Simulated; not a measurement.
# The stack of Ti2CO2 MXene under 1T-CrSSe, shifted by two thirds of the diagonal under a gate

Aim: charge, voltage and capacitance of the stack of Ti2CO2 MXene under 1T-CrSSe, shifted by two thirds of the diagonal in a field-effect set-up.

Calculated with an electronic-structure code; plane-wave DFT, PBEsol-D3(BJ), built-in PAW.

## Step 1: Set-up

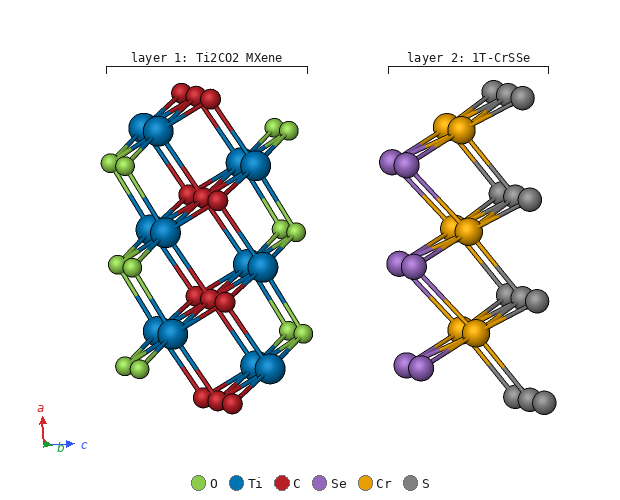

The starting structure, seen from the side, with the c axis across the page (oxygen green, titanium blue, carbon red, selenium purple, chromium orange, sulfur grey). 3×2×1 cells are drawn. Bonds to atoms that aren't drawn are left out. Some periodic images of atoms are drawn too.

The cell holds 8 atoms: 2 O, 2 Ti, 1 C, 1 Se, 1 Cr and 1 S. Cell: a = 3.113 Å, b = 3.113 Å, c = 52.592 Å, α = 90.0°, β = 90.0°, γ = 120.0°. Regions: layer 1: Ti2CO2 MXene, 5 atoms (2 O, 2 Ti and 1 C); layer 2: 1T-CrSSe, 3 atoms (1 Se, 1 Cr and 1 S). Vacuum lies along c.

## Step 2: Relaxing the slab

The starting cell is a guess, so the in-plane lattice and the atoms are relaxed first, with the slab cut off from its images along the normal.

input.yaml reads:

```yaml
crystal:
  lattice:
    - [3.11262, 0.0, 0.0]
    - [-1.55631, 2.6956079923, 0.0]
    - [0.0, 0.0, 52.5915215743]
  atoms:
    - { symbol: O, position: [0.3333333333, 0.6666666667, 0.3974024591] }
    - { symbol: Ti, position: [0.6666666667, 0.3333333333, 0.4182852549], spin: 1.0 }
    - { symbol: C, position: [0.0, 0.0, 0.4415451277] }
    - { symbol: Ti, position: [0.3333333333, 0.6666666667, 0.4648050007], spin: 1.0 }
    - { symbol: O, position: [0.6666666667, 0.3333333333, 0.4856877965] }
    - { symbol: Se, position: [0.3333333333, 0.6666666667, 0.5427312117] }
    - { symbol: Cr, position: [0.6666666667, 0.3333333333, 0.5748348972], spin: 3.0 }
    - { symbol: S, position: [0.0, 0.0, 0.6025975409] }
  periodic: [true, true, false]
magnetization:
  spin_polarized: true
kpoints:
  mp_grid: { grid: [12, 12, 1] }
hamiltonian:
  xc: pbesol
  dispersion: d3bj
scf:
  occupations: { method: fermi_dirac, width: 0.05 }
  convergence: { dr2_threshold: 1.0e-09 }
relax:
  f_tol: 0.004
  max_steps: 90
  cell: {}
output:
  write_potential: true
  write_density: true
  volumetric_format: npy
```

Launch:

```console
$ dft run input.yaml --threads 4 --pin off --max-ram 12288MiB --backend cpu --events-out ev --progress --plain --runs-dir out
```

Numbers of over 12 decimals in the logs are rounded to 6 here.

The log of the run:

```text
Warning: relax.cell: scf.convergence.dr2_threshold = 1e-9 eV is looser than the 1.85062080666e-10 eV advised for a relaxation that steers and ends on the stress (1e-10 eV for each atom of the cell: 8, times the square of relax.cell.stress_2d_tol = 0.05 N/m over 20.8 Å (the atoms' height at the walk's start and 5 Å past either face), 2.405e-2 GPa, over a crystal's default 0.05). What an SCF threshold leaves in a stress goes as its square root, and in the free energy as the threshold itself, and one threshold admits the most on a small cell: [figures from the program's tests cut] Set scf.convergence.dr2_threshold to 1.85062080666e-10 eV or tighter. [rest of the remark cut]
Engine: dft, aarch64-unknown-linux-gnu
Pseudopotentials: kind: paw
Pseudopotential: O, paw, valence charge 6, recommended cutoff 420 eV (normal), O.paw
Pseudopotential: Ti, paw, valence charge 12, recommended cutoff 420 eV (normal), Ti.paw
Pseudopotential: C, paw, valence charge 4, recommended cutoff 420 eV (normal), C.paw
Pseudopotential: Se, paw, valence charge 16, recommended cutoff 420 eV (normal), Se.paw
Pseudopotential: Cr, paw, valence charge 14, recommended cutoff 420 eV (normal), Cr.paw
Pseudopotential: S, paw, valence charge 6, recommended cutoff 420 eV (normal), S.paw
Functional definition: PBEsol
  exchange = pbesol_x
  correlation = pbesol_c
Crystal: 8 atoms, lattice volume = 441.264 Å³
Basis set: ecut = 420 eV, 8587 PW (Γ), exchange–correlation on 48×48×720 points (8 copies of the dense FFT grid, shifted against one another)
Bands: 49, of which v1, the nominal top of the filled ones, is band 38 counted from 1 (37 counted from 0)
Symmetry: 6 space group operations
Space group: P3m1 (ITA 156), of the structure as read, at distance tolerance 7.6e-5 Å
Magnetic group: BNS 156.49 (UNI 1279), of the structure as read, at distance tolerance 7.6e-5 Å
k-points: 19 of 144 (time reversal used)
Non-local potential: O, projectors of the file, l = 0: 2, l = 1: 2, l = 2: 1
Non-local potential: Ti, projectors of the file, l = 0: 3, l = 1: 2, l = 2: 3, l = 3: 1
Non-local potential: C, projectors of the file, l = 0: 2, l = 1: 2, l = 2: 1
Non-local potential: Se, projectors of the file, l = 0: 2, l = 1: 2, l = 2: 3, l = 3: 1
Non-local potential: Cr, projectors of the file, l = 0: 3, l = 1: 2, l = 2: 3, l = 3: 1
Non-local potential: S, projectors of the file, l = 0: 2, l = 1: 2, l = 2: 2
PAW form: soft (Blöchl's): semilocal exchange-correlation on the pseudo side does not see the compensation charge
PAW frozen core: O, regenerated for the run's functional, and the local potential with it (the file was generated under x = pbe(κ = 0.804, μ = 0.219515), c = pbe(β = 0.066725))
PAW frozen core: Ti, regenerated for the run's functional, and the local potential with it (the file was generated under x = pbe(κ = 0.804, μ = 0.219515), c = pbe(β = 0.066725))
PAW frozen core: C, regenerated for the run's functional, and the local potential with it (the file was generated under x = pbe(κ = 0.804, μ = 0.219515), c = pbe(β = 0.066725))
PAW frozen core: Se, regenerated for the run's functional, and the local potential with it (the file was generated under x = pbe(κ = 0.804, μ = 0.219515), c = pbe(β = 0.066725))
PAW frozen core: Cr, regenerated for the run's functional, and the local potential with it (the file was generated under x = pbe(κ = 0.804, μ = 0.219515), c = pbe(β = 0.066725))
PAW frozen core: S, regenerated for the run's functional, and the local potential with it (the file was generated under x = pbe(κ = 0.804, μ = 0.219515), c = pbe(β = 0.066725))
PAW one-centre angular grid: O, 110 points (default); XC on 64 Gauss nodes
PAW one-centre angular grid: Ti, 590 points (default); XC on 64 Gauss nodes
PAW one-centre angular grid: C, 110 points (default); XC on 64 Gauss nodes
PAW one-centre angular grid: Se, 590 points (default); XC on 64 Gauss nodes
PAW one-centre angular grid: Cr, 590 points (default); XC on 64 Gauss nodes
PAW one-centre angular grid: S, 110 points (default); XC on 64 Gauss nodes
Initial density: superposition of atomic densities (neutral atoms: chi_scale 0, normalization atom)
Starting moments: Σ|m| = 5 μB on 3 of 8 sites
Initial wavefunctions: pseudopotential atomic-orbital guess
Functional: x = pbesol(κ = 0.804, μ = 0.123457), c = pbesol(β = 0.046)
SCF iter   1: F=—  HF=-15990.516339 eV  |F-HF|=—  |Δ(HF+E_count)|=         —  Δρ=5.59e-2 (↑5.59e-2 ↓3.53e-2)  dr2=1.61e2  dr2_m=1.23e0  M=2.246 μB ∫|m|=3.266 μB  β_m=0.30  ethr=3.10e-3  ⟨swp⟩=14.7  Hψ=11558  notcnv=0
Mixer restart at iter 1: flushing history
preconditioner: auto → LDOS  [metal: Δε(μ)=0.016 eV  Ē_g=9.426 eV  σ=0.050 eV  W_gap=0.08  n_scr=34 (ndim 8)  ℏωp=11.5 eV  f_vac=0.729  D(μ)=2.50/eV (n_scr^D=16)]
spin=Collinear: LDOS preconditioning applied to the charge; magnetization (m = ρ↑ − ρ↓) channel mixes plain (no charge-response kernel on spin).
SCF iter   2: F=—  HF=-15983.706515 eV  |F-HF|=—  |Δ(HF+E_count)|=    6.81e0  Δρ=2.46e-2 (↑2.46e-2 ↓1.65e-2)  dr2=6.00e1  dr2_m=3.77e-1  M=2.270 μB ∫|m|=3.310 μB  β_m=0.42  ethr=3.10e-3  ⟨swp⟩=4.7  Hψ=5026  notcnv=0  defer=73
SCF iter   3: F=—  HF=-15981.809811 eV  |F-HF|=—  |Δ(HF+E_count)|=    1.90e0  Δρ=8.22e-3 (↑8.19e-3 ↓8.22e-3)  dr2=4.00e-1  dr2_m=1.43e-1  M=1.962 μB ∫|m|=2.961 μB  β_m=0.50  ethr=3.10e-3  ⟨swp⟩=4.5  Hψ=4722  notcnv=0  defer=94
SCF iter   4: F=—  HF=-15982.011269 eV  |F-HF|=—  |Δ(HF+E_count)|=   2.01e-1  Δρ=4.29e-3 (↑4.29e-3 ↓3.59e-3)  dr2=1.15e-1  dr2_m=4.34e-2  M=1.920 μB ∫|m|=2.744 μB  β_m=0.57  ethr=5.26e-4  ⟨swp⟩=3.2  Hψ=3983  notcnv=0  defer=101
SCF iter   5: F=—  HF=-15982.107343 eV  |F-HF|=—  |Δ(HF+E_count)|=         —  Δρ=4.75e-3 (↑4.75e-3 ↓4.28e-3)  dr2=6.92e-2  dr2_m=7.39e-2  M=1.666 μB ∫|m|=2.251 μB  β_m=0.57  ethr=1.51e-4  ⟨swp⟩=3.0  Hψ=3787  notcnv=0  defer=101
SCF iter   6: F=—  HF=-15982.095288 eV  |F-HF|=—  |Δ(HF+E_count)|=   1.21e-2  Δρ=1.78e-3 (↑1.74e-3 ↓1.78e-3)  dr2=3.53e-2  dr2_m=1.14e-2  M=1.671 μB ∫|m|=2.161 μB  β_m=0.73  ethr=9.10e-5  ⟨swp⟩=2.8  Hψ=3027  notcnv=0  defer=92
SCF iter   7: F=—  HF=-15982.096858 eV  |F-HF|=—  |Δ(HF+E_count)|=   1.57e-3  Δρ=1.76e-3 (↑1.76e-3 ↓1.39e-3)  dr2=5.47e-3  dr2_m=9.78e-3  M=1.577 μB ∫|m|=1.993 μB  β_m=0.78  ethr=4.64e-5  ⟨swp⟩=2.3  Hψ=2886  notcnv=0  defer=92
SCF iter   8: F=—  HF=-15982.232258 eV  |F-HF|=—  |Δ(HF+E_count)|=         —  Δρ=1.35e-2 (↑1.35e-2 ↓1.15e-2)  dr2=4.07e-2  dr2_m=6.30e-1  M=0.693 μB ∫|m|=1.106 μB  β_m=0.78  ethr=7.20e-6  ⟨swp⟩=3.0  Hψ=3884  notcnv=0  defer=92
Mixer restart at iter 8: flushing history
[...]
Basis set: ecut = 420 eV, 7723 PW (Γ), exchange–correlation on 40×40×720 points (8 copies of the dense FFT grid, shifted against one another)
iter 1 solved again at ethr=7.72e-8 eV; its pass at ethr=3.10e-3 eV (dr2=5.87e-5 eV) is discarded
SCF iter   1: F=—  HF=-15983.377942 eV  |F-HF|=—  |Δ(HF+E_count)|=         —  Δρ=1.68e-6 (↑1.68e-6 ↓1.68e-6)  dr2=1.25e-8  dr2_m=4.17e-13  M=0.000 μB ∫|m|=0.000 μB  β_m=0.65  ethr=7.72e-8  ⟨swp⟩=7.1  Hψ=20742  notcnv=0
eigensolver tolerance schedule: the retry pair's looser diagonalisation over-reported the residual by 4680.70 of it (diagonalisation noise at 0.13 of the residual, at the tolerance the schedule requests for it); recorded, not acted on — ethr = c·dr2/N_el stays at c = 1.0e-1
preconditioner: auto → LDOS  [metal: Δε(μ)=0.041 eV  Ē_g=8.454 eV  σ=0.050 eV  W_gap=0.20  n_scr=30 (ndim 8)  ℏωp=11.9 eV  f_vac=0.744  D(μ)=1.62/eV (n_scr^D=14)]
spin=Collinear: LDOS preconditioning applied to the charge; magnetization (m = ρ↑ − ρ↓) channel mixes plain (no charge-response kernel on spin).
SCF iter   2: F=—  HF=-15983.377995 eV  |F-HF|=—  |Δ(HF+E_count)|=   5.35e-5  Δρ=7.61e-7 (↑7.61e-7 ↓7.56e-7)  dr2=9.13e-9  dr2_m=2.64e-13  M=0.000 μB ∫|m|=0.000 μB  β_m=0.43  ethr=1.65e-11  ⟨swp⟩=6.1  Hψ=7126  notcnv=0
SCF iter   3: F=—  HF=-15983.377995 eV  |F-HF|=—  |Δ(HF+E_count)|=  4.07e-10  Δρ=4.97e-7 (↑4.97e-7 ↓4.97e-7)  dr2=1.33e-9  dr2_m=1.73e-13  M=0.000 μB ∫|m|=0.000 μB  β_m=0.57  ethr=1.20e-11  ⟨swp⟩=2.7  Hψ=3174  notcnv=0
SCF iter   4: F=—  HF=-15983.377995 eV  |F-HF|=—  |Δ(HF+E_count)|=  7.64e-10  Δρ=1.96e-7 (↑1.96e-7 ↓1.95e-7)  dr2=1.04e-9  dr2_m=2.21e-14  M=0.000 μB ∫|m|=0.000 μB  β_m=0.53  ethr=1.75e-12  ⟨swp⟩=3.4  Hψ=4288  notcnv=0
SCF iter   5: F=-15983.377995 eV  HF=-15983.377995 eV  |F-HF|=2.26e-10  |Δ(HF+E_count)|=  3.35e-10  Δρ=9.46e-8 (↑9.46e-8 ↓9.32e-8)  dr2=3.29e-10  dr2_m=1.02e-14  M=0.000 μB ∫|m|=0.000 μB  ethr=1.32e-12  ⟨swp⟩=14.6  Hψ=12848  notcnv=0
the starting moments were not kept: the SCF closed with an absolute magnetisation of 2.6e-7 μB, where they sum to 5 μB in size (3 sites). That is at most 0.1 of that sum. Measured as dr2_m measures the in/out step, that magnetisation stands 2.7e-14 eV from none, at or under the dr2_threshold of 1.0e-9 eV: it is no larger than a step whose dr2_m would equal this threshold.
SCF 12 converged in 5 iterations: F = -15983.377995 eV  dr2 = 3.29e-10
relax step  12: F+E_penalty+E_count = -15983.37799527 eV  Δ(F+E_penalty+E_count) = +2.268e-4 eV  max|allowed force component| = 1.653e-3 eV/Å  Δτ_max = 0.0000 Å  P = -0.003 N/m  Ω = 407.755 Å³  fix = [c, alpha, beta]  reactions: c -0.000 N/m  stress off target by 3.27e-3 N/m on what of the cell is left free  SCF on the basis re-selected at this cell (its energy is not comparable with the rows above)  (5 SCF iters)
basis re-selected at this cell: Δ(F+E_penalty+E_count) = +2.268e-4 eV, ΔP = -0.004 N/m vs the last step (what re-selecting the basis moved, of the pressure what is left beyond the Pulay correction that the steps carried, after the strain that the cell walked since its last selection, with what the two solves' SCF thresholds leave and, on support functions, any second-order correction that the steps lacked; it is no measure of the basis error at this ecutwfc). The dense FFT grid was sized anew with the basis: this SCF ran on 20×20×360 points, the steps before it on 24×24×360, so part of this shift can come from that change (see relax.cell in the input reference). [rest of the remark cut]
WARN: The output density's exchange-correlation potential varies sharply where the density is thin. Do not read a vacuum level from v_tot or v_xc, or from such a field of the output density. On a cell that repeats whose density bears no net charge and no dipole along the vacuum's axis use v_es (v_loc + v_h of the components); under efield.dipole_correction with no amplitude use v_es + v_field, which holds any externa [...]
SCF converged after 5 iterations
Magnetization: 0.0000 μB (38.0000 up, 38.0000 down)
Absolute magnetization: 0.0000 μB (∫|ρ↑−ρ↓|, with the PAW one-centre terms)
Spin contamination: 0.0000 ħ² per cell (⟨S²⟩ above its minimum at these occupations)
Per-site moments (μB) at R_I (Å): [(1.8380585944190793e-9, 0.804909), (2.3310586237058565e-9, 0.804909), (-6.487059456450587e-9, 0.886192), (-3.4082523577023105e-9, 0.808795), (1.3645512725328949e-8, 0.808795), (-2.275426951754999e-8, 0.993626), (1.3646284959951994e-7, 0.927315), (-2.3992306887104748e-8, 0.927315)]
Free energy (F): -15983.377995 eV
Harris-Foulkes:  -15983.377995 eV  (|F-HF|=2.26e-10)
Internal energy: -15983.364360 eV  (E = F + TS)
E sigma→0 (E₀):  -15983.371178 eV
Entropy (-TS):   -0.013635 eV (-1.704 meV/atom)
Fermi energy:    -5.462224 eV
--- Per-component energies (eV) ---
  E_band       = -2214.059417
  E_kinetic    = 1559.954292
  E_local      = -630192.697739  (includes V_loc(G=0)·N_el)
  E_nonlocal   = -348.494833
  E_hartree    = 314033.705333
  E_xc         = -730.878199
  E_vxc        = -860.321618  (∫ρ·V_xc dr)
  E_paw        = -6060.674557  (= ΣΔE_a)
  E_vpaw       = -439.917604  (= ΣTr[D̂ρ^β])
  E_aug_tail   = 0.004927  (compensation charges beyond the density's cutoff)
  E_ewald      = 305756.170603
  E_disp       = -2.055030  (pairwise vdW)
  E_core_change = 1.600844  (= ΣΔE_core)
  E_smearing   = -0.013635  (= −TS)
  E_closure    = -0.000000  (closes the sum)
  Σ components = -15983.377995   (vs F -15983.377995, Δ=0.00e0)
--- Forces (eV/Å), atoms counted from 1 ---
  atom   1  O      0.00000000     0.00000000     0.00014516
  atom   2  Ti    -0.00000000     0.00000000    -0.00033757
  atom   3  C     -0.00000000     0.00000000     0.00068871
  atom   4  Ti     0.00000000    -0.00000000    -0.00165299
  atom   5  O      0.00000000    -0.00000000     0.00120857
  atom   6  Se    -0.00000000     0.00000000     0.00013604
  atom   7  Cr     0.00000000    -0.00000000    -0.00021089
  atom   8  S      0.00000000     0.00000000     0.00002547
  max |Σ_I F_I| component: 2.51e-6 eV/Å
--- 2D stress c σ (N/m, compression-positive) ---
       -0.003274       0.000000      -0.000000
       -0.000000      -0.003274      -0.000000
       -0.000000      -0.000000      -0.000000
  P = ½ c Tr σ = -0.0033 N/m
--- Band table (eV; the first three rows and the last of 38) ---
  k-point 0 ↑: bands = [... 34 lower, -6.1455, -6.1455, -5.7180, -5.7180, -5.0196, -5.0196, -4.1245, -4.1245, ... 7 higher]
  k-point 1 ↑: bands = [... 34 lower, -6.4182, -6.2711, -6.2417, -6.1939, -4.8345, -4.5621, -4.2685, -4.1997, ... 7 higher]
  k-point 2 ↑: bands = [... 34 lower, -6.7751, -6.6884, -6.4981, -6.3262, -5.0028, -4.7630, -4.2887, -3.9509, ... 7 higher]
  k-point 18 ↓: bands = [... 34 lower, -8.8079, -8.6723, -8.5187, -5.3775, -5.1026, -4.9049, -4.4403, -4.0446, ... 7 higher]
  the weakly bound empty levels are not read free of the cell's end (no_gap_told)
--- Relaxed structure (10 steps of the walk, 9 accepted, 2 SCFs on fresh bases) ---
  F+E_penalty+E_count = -15983.37799527 eV   max|allowed force component| = 1.653e-3 eV/Å   (the final SCF, on the basis selected at the relaxed cell)
  cell:  # Å, volume = 407.7550 Å³
    - [2.992102, 0, 0]
    - [-1.496051, 2.591237, 0]
    - [0, 0, 52.5915215743]
  atoms:
    - { symbol: O, position: [0.333333, 0.666667, 0.402574] }
    - { symbol: Ti, position: [0.666667, 0.333333, 0.419827] }
    - { symbol: C, position: [9.018665275888668e-18, 0, 0.444430] }
    - { symbol: Ti, position: [0.333333, 0.666667, 0.468714] }
    - { symbol: O, position: [0.666667, 0.333333, 0.486350] }
    - { symbol: Se, position: [0.333333, 0.666667, 0.538267] }
    - { symbol: Cr, position: [0.666667, 0.333333, 0.570187] }
    - { symbol: S, position: [-1.581065260249959e-17, 0, 0.597540] }
```

The job ended after 6.7 min (4 threads of Arm Neoverse V1, shared host; peak memory 1.3 GiB; 26 min of CPU time).

Relaxation path:

```
step  energy less that of the first step (eV)  largest force component (eV/Å)  volume (Å³)
   1                                   0.0000                          3.4499       441.26
   2                                  -1.0638                          1.0464       408.64
   3                                  -1.1524                          0.6554       408.40
   4                                  -1.1735                          0.0654       408.77
   5                                  -1.1752                          0.0594       408.42
   6                                  -1.1765                          0.0254       408.29
   7                                  -1.1765                          0.0640       408.26
   8                                  -1.1766                          0.0027       408.20
  9*                                  -1.1668                          0.0031       408.20
  10                                  -1.1671                          0.0114       407.76
  11                                  -1.1671                          0.0017       407.75
 12*                                  -1.1668                          0.0017       407.75
```

Relaxation steps marked * repeat the geometry before them on a plane-wave basis chosen anew for their cell, so energy and pressure can jump there. Relaxation step 7 was tried and not accepted.

The run keeps the 6 symmetry operations that it works with, so distortions that break them were not tested.

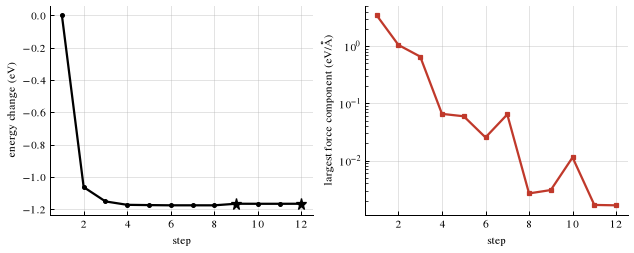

Energy and largest force along the relaxation. Stars mark steps on a basis chosen anew.

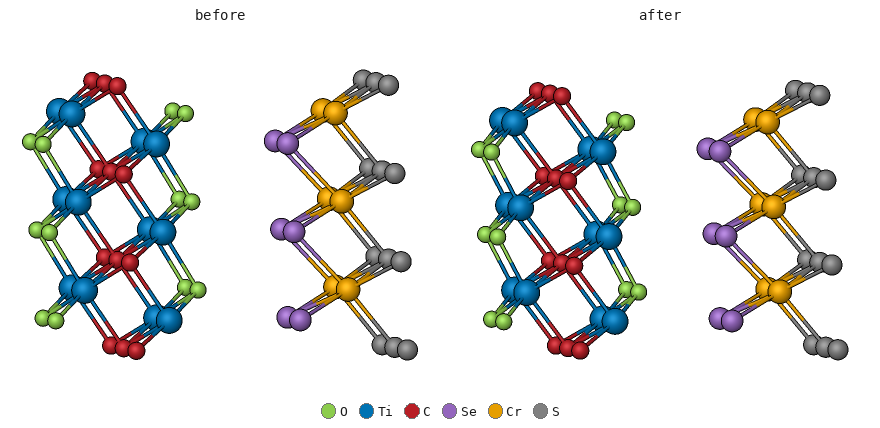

Before and after, at one scale. Bonds to atoms that aren't drawn are left out.

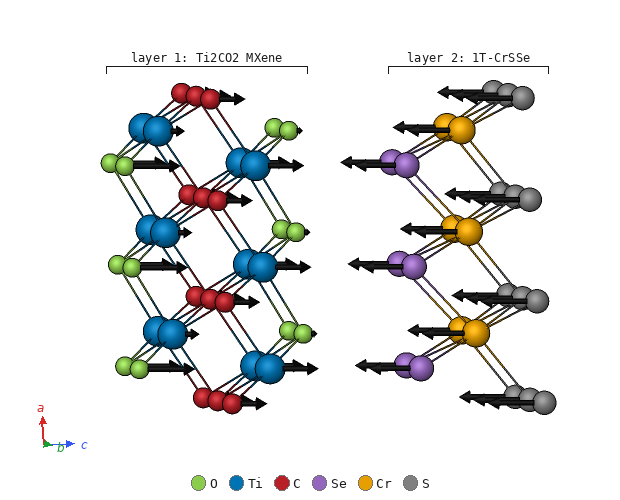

Displacements in the relaxation, exaggerated, measured against the changing cell; the longest in the cell stands for 0.27 Å. Bonds to atoms that aren't drawn are left out. 3×2×1 cells are drawn. Some periodic images of atoms are drawn too.

```
cell as run  before  after  change
      a (Å)   3.113  2.992  -3.9 %
      b (Å)   3.113  2.992  -3.9 %
```

The atoms that moved most (Å, along periodic axes as changes of fractional coordinates times the final cell, across vacuum about the mean position):

```
atom     dx     dy      dz  length
  O1  0.000  0.000   0.272   0.272
  S8  0.000  0.000  -0.266   0.266
 Cr7  0.000  0.000  -0.244   0.244
 Se6  0.000  0.000  -0.235   0.235
 Ti4  0.000  0.000   0.206   0.206
  C3  0.000  0.000   0.152   0.152
 Ti2  0.000  0.000   0.081   0.081
  O5  0.000  0.000   0.035   0.035
```

Final coordinates:

```cif
data_structure
_symmetry_space_group_name_H-M 'P 1'
_symmetry_Int_Tables_number 1
_cell_length_a 2.9921
_cell_length_b 2.9921
_cell_length_c 52.5915
_cell_angle_alpha 90.000
_cell_angle_beta 90.000
_cell_angle_gamma 120.000
_cell_volume 407.75
loop_
_atom_site_label
_atom_site_type_symbol
_atom_site_fract_x
_atom_site_fract_y
_atom_site_fract_z
_atom_site_occupancy
O1 O 0.33333 0.66667 0.40257 1
Ti2 Ti 0.66667 0.33333 0.41983 1
C3 C 0.00000 0.00000 0.44443 1
Ti4 Ti 0.33333 0.66667 0.46871 1
O5 O 0.66667 0.33333 0.48635 1
Se6 Se 0.33333 0.66667 0.53827 1
Cr7 Cr 0.66667 0.33333 0.57019 1
S8 S 0.00000 0.00000 0.59754 1
```

This step gave:

* energy at zero smearing: -15983.3712 eV

The lattice constant a goes from 3.113 to 2.992 Å.

[end of part 1 of 3]

[Logs are printed without paths, hosts, clocks, repeated set-up lines and the standing remarks that a program may print on its own settings, such as how far it seeks lower states.]

[Hosts, paths, dates, database ids (printed as entryN), source tags and the programs' standing remarks are cut or masked in the printed files.]

[Maps of the electrostatic potential energy from the program leave out the sawtooth potential of an applied field or a dipole correction, so their vacuum need not be flat; planar profiles and work functions include it.]
